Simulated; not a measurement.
# The potential across Ir(531)

A slab of Ir(531) between vacuum on both sides (PBE, 14 × 14 k-points in the plane). The curve is the electrostatic potential energy of an electron, averaged over planes parallel to the surface; zero is the Fermi level.

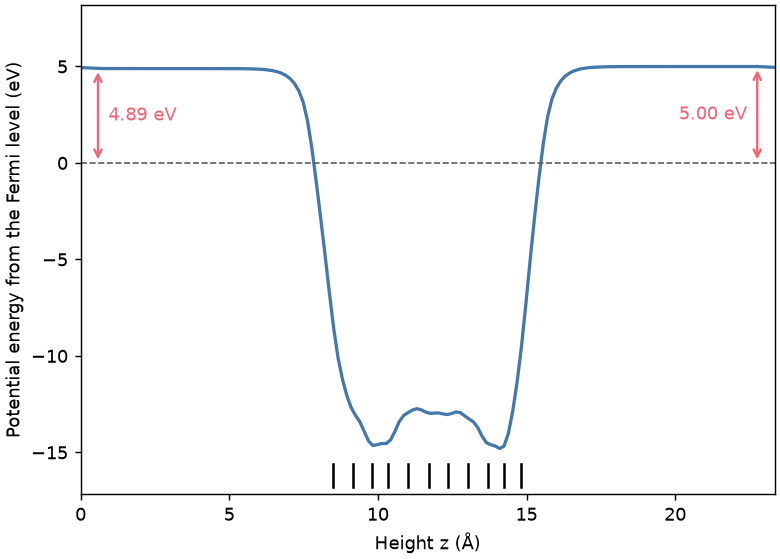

Away from the slab the potential is flat, and its height above the Fermi level is the work function: 5.00 eV on the upper face and 4.89 eV on the lower one. The difference of 0.11 eV is the step that the slab's dipole makes between its two sides. The ticks at the foot mark the 11 atomic layers, 6.3 Å from the first to the last. Near the lower face the layers keep the bulk's spacing, near the upper one they are relaxed. Near the atoms the curve depends on how their cores are smoothed; only its flat parts count here.

Unless a measurement is named, the values are calculated.

Run time: 6.3 min on 4 threads of Arm Neoverse V2, shared host (SCF and DOS, PBE, Ir, 11 atoms, k-mesh 14×14×1, cutoff 420 eV).
